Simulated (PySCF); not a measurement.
N$_{2}$: excited-state calculation

The run: excited-state calculation of N$_{2}$, SMILES N#N. Method and program: TDDFT CAM-B3LYP/aug-cc-pVTZ, vertical, gas phase, core orbitals frozen in the response (PySCF 2.14.0).

The geometry comes from this level: PBE0-D3(BJ)/def2-TZVP.

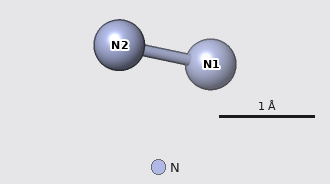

**Figure 1.** The input geometry (ball-and-stick view, seen at a tilt; atoms are numbered from 1 in the order of the input).

### Input
```
{"job": {"kind": "uv", "xc": "CAM-B3LYP", "basis": "aug-cc-pVTZ", "nstates": 14, "ntriplets": 2}, "charge": 0, "multiplicity": 1}
N      0.000000    -0.000000     0.004367
N     -0.000000     0.000000     1.093833
```

The first line tells a small driver script what to run in PySCF; the rest is the geometry in Å.

Hardware: 2 threads of Intel Xeon @ 2.70GHz, 189 GiB of memory available, shared host.

### What the program printed
```
coarse grid: 2128 points
cycle   1  E = -109.5196616741  dE =  1.006e-01  |g| = 1.286e-01  |ddm| = 3.049e+00
cycle   2  E = -109.5228209054  dE = -3.159e-03  |g| = 6.373e-02  |ddm| = 2.464e-01
cycle   3  E = -109.5235064945  dE = -6.856e-04  |g| = 6.090e-03  |ddm| = 9.658e-02
cycle   4  E = -109.5235148294  dE = -8.335e-06  |g| = 1.099e-03  |ddm| = 1.531e-02
final grid: 21984 points
cycle   5  E = -109.5267208374  dE = -2.739e-06  |g| = 1.340e-03  |ddm| = 1.470e-02
cycle   6  E = -109.5267210669  dE = -2.295e-07  |g| = 7.241e-04  |ddm| = 3.614e-03
cycle   7  E = -109.5267211599  dE = -9.304e-08  |g| = 2.787e-05  |ddm| = 1.238e-03
cycle   8  E = -109.5267211601  dE = -1.345e-10  |g| = 4.190e-06  |ddm| = 3.220e-05
```

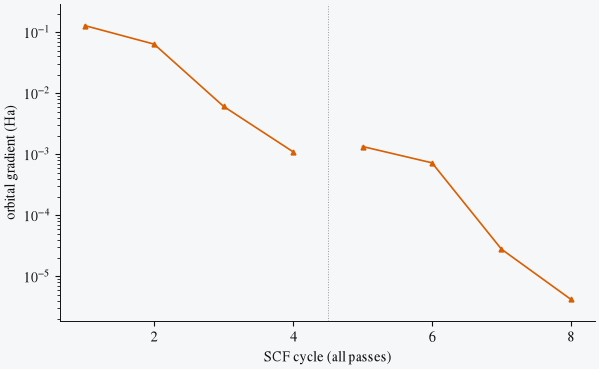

**Figure 2.** Convergence of the self-consistent field: orbital gradient against the SCF cycle. The dotted line marks the change from a coarse to the final integration grid. The first 4 cycles use a coarse grid, the final grid takes over at cycle 5, and the field converges after 8 cycles in all.

```
converged SCF energy = -109.5267211601

Static polarisability (au): isotropic 11.867, principal 10.295 10.295 15.011

Singlet excitations
state   eV       nm        f      main configurations
  1   9.3986    131.9   0.00000   H-1->L+1 0.42, H-2->L 0.42
  2   9.5074    130.4   0.00000   H->L+1 0.83, H->L 0.14
  3   9.5074    130.4   0.00000   H->L 0.83, H->L+1 0.14
  4   9.8589    125.8   0.00000   H-2->L 0.46, H-1->L+1 0.46
  5   9.8589    125.8   0.00000   H-1->L 0.46, H-2->L+1 0.46
  6  12.6893     97.7   0.24903   H->L+2 0.92
  7  12.8065     96.8   0.00000   H->L+3 0.94
  8  12.9634     95.6   0.10147   H->L+5 0.62, H->L+4 0.34
  9  12.9634     95.6   0.10147   H->L+4 0.62, H->L+5 0.34
 10  13.2787     93.4   0.08321   H-2->L+3 0.90
 11  13.2787     93.4   0.08321   H-1->L+3 0.90
 12  13.7233     90.3   0.00000   H-2->L+2 0.71, H-1->L+2 0.27
 13  13.7233     90.3   0.00000   H-1->L+2 0.71, H-2->L+2 0.27
 14  13.7873     89.9   0.00000   H-2->L+5 0.29, H-1->L+4 0.29, H-2->L+4 0.21

Triplet excitations (Tamm-Dancoff, eV): 7.6918 7.9242
```

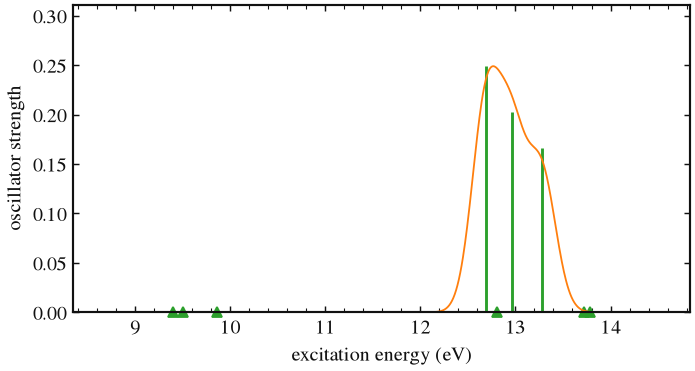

**Figure 3.** Computed excitations as sticks (degenerate states added up, dark ones marked on the axis), with a Gaussian envelope of 0.35 eV full width at half maximum, scaled to the tallest. Of the 14 states the lowest lies at 9.40 eV (f = 0.000); the strongest line is at 12.69 eV, or 98 nm (f = 0.249).

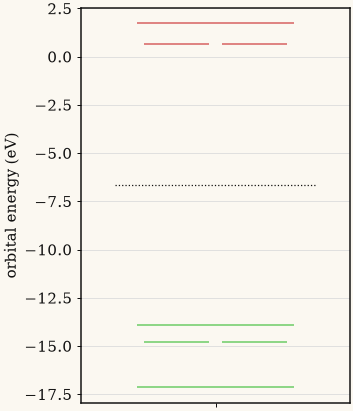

**Figure 4.** Orbital energies near the frontier; the dotted line parts filled from empty levels, and levels within 0.02 eV of each other stand side by side. Highest filled −13.90 eV, lowest empty 0.63 eV, 14.53 eV apart.

### Results in brief

- outcome: converged
- total energy: −109.526721 hartree
- HOMO: −13.90 eV
- LUMO: 0.63 eV
- dipole moment: 0.00 D
- mean polarisability: 11.87 a.u.
- lowest singlet excitation: 9.40 eV
- wall time: 1.9 s (CPU time 3.3 s)
- peak memory: 0.29 GiB
